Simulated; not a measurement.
# Neighbours in Pd₂Ge, shell by shell

Pd₂Ge in the cubic space group Fm3̄m; a = 5.731 Å. The picture shows the structure after relaxing cell and atoms with LDA.

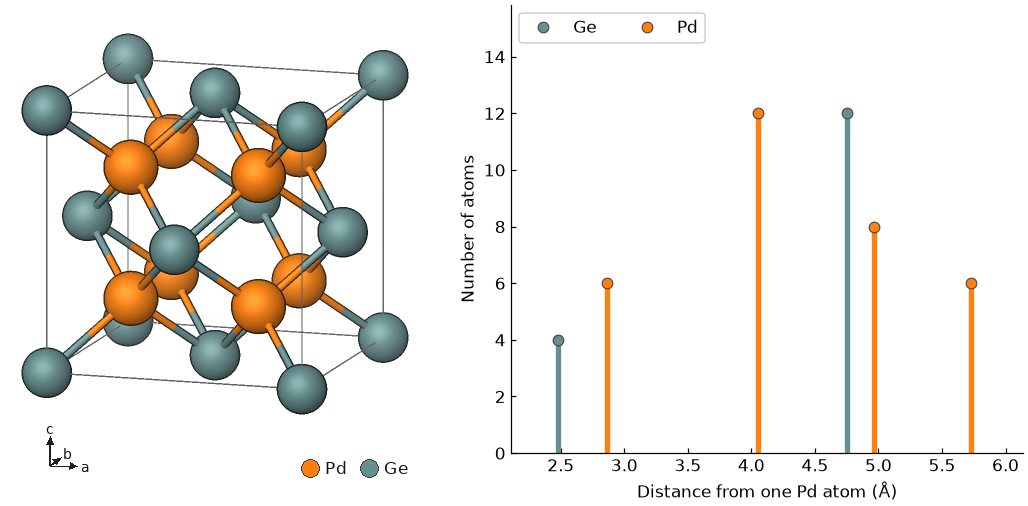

Counting outward from one Pd, the atoms come in shells: 4 Ge at 2.48 Å, 6 Pd at 2.87 Å, 12 Pd at 4.05 Å and 12 Ge at 4.75 Å. A pair distribution function has its peaks at these distances, each broadened by the atoms' motion. The nearest other Pd atoms lie 2.87 Å away, 1.15 times as far as the first shell.

| distance (Å) | element | atoms |
| --- | --- | --- |
| 2.482 | Ge | 4 |
| 2.866 | Pd | 6 |
| 4.053 | Pd | 12 |
| 4.752 | Ge | 12 |
| 4.963 | Pd | 8 |
| 5.731 | Pd | 6 |

This arrangement was built for the calculation; it isn't taken from a measured crystal.

Cost of the run (cell relaxation, LDA, GePd2, 3 atoms, k-mesh 12×12×12, cutoff 420 eV): 4.7 s of wall time on 2 threads of Intel Xeon Platinum 8581C at 2.10GHz (Emerald Rapids), shared host.
